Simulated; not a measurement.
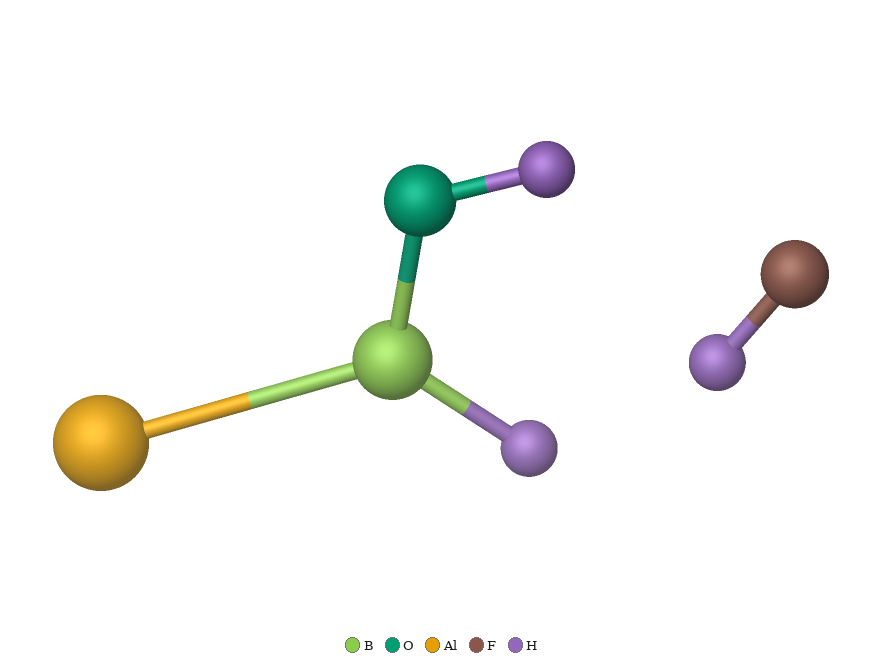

The computed structure is the end point of a PBE0-D4/def2-TZVP optimisation. No frequency run is at hand to confirm it as a minimum. Method: RKS PBE0-D4/def2-TZVPP.

Computed properties:

The species is AlBFH3O.
- HOMO energy (Kohn–Sham orbital): −5.33 eV
- LUMO energy (Kohn–Sham orbital): −2.38 eV
- HOMO–LUMO gap: 2.95 eV
- dispersion correction: −9.2 kJ/mol

Cost: the PBE0-D4/def2-TZVPP run behind this (7 atoms in its input) took 2.2 s of wall time on 2 threads of Arm Neoverse V1. The host was shared, and the program was a development build.
